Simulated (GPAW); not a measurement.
# MgCl₂ and SrCl₂ side by side

MgCl₂ and SrCl₂ in single layers of one structure, both from an LDA calculation by GPAW. They differ in one element alone, Mg and Sr, which stand in one column of the periodic table. Each panel has its zero at its own valence-band top.

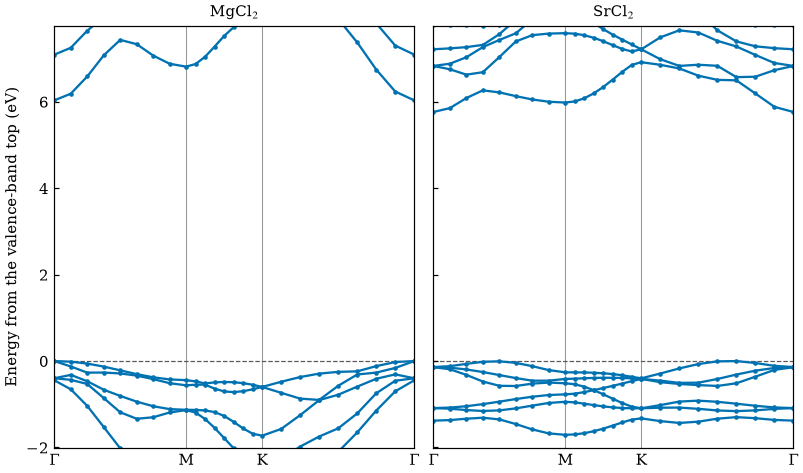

| compound | a (Å) | gap on the path (eV) | kind | valence top | conduction bottom |
| --- | --- | --- | --- | --- | --- |
| MgCl₂ | 3.56 | 6.03 | direct | Γ | Γ |
| SrCl₂ | 4.31 | 5.76 | indirect | between Γ and K (about 38 % of the way from Γ) | Γ |

From MgCl₂ to SrCl₂ the gap falls, from 6.03 to 5.76 eV. MgCl₂ is direct and SrCl₂ is indirect.

Wall times in the study that this comes from, which may hold more runs than are used here (GPAW, LDA, 3 atoms, cutoff 450 eV), on shared hosts:

| run | formula | k-mesh | hardware | wall time |
| --- | --- | --- | --- | --- |
| SCF | MgCl2 | 12×12×1 | 4 MPI ranks of Arm Neoverse V1 | 10 s |
| bands | MgCl2 | – | 4 MPI ranks of Arm Neoverse V1 | 13 s |
| SCF | SrCl2 | 9×9×1 | 8 MPI ranks of Intel Xeon Platinum 8375C at 2.90GHz (Ice Lake) | 18 s |
| bands | SrCl2 | – | 8 MPI ranks of Intel Xeon Platinum 8375C at 2.90GHz (Ice Lake) | 18 s |

Each time is that of one step. Some steps read the files of earlier runs, which need not all be listed here.
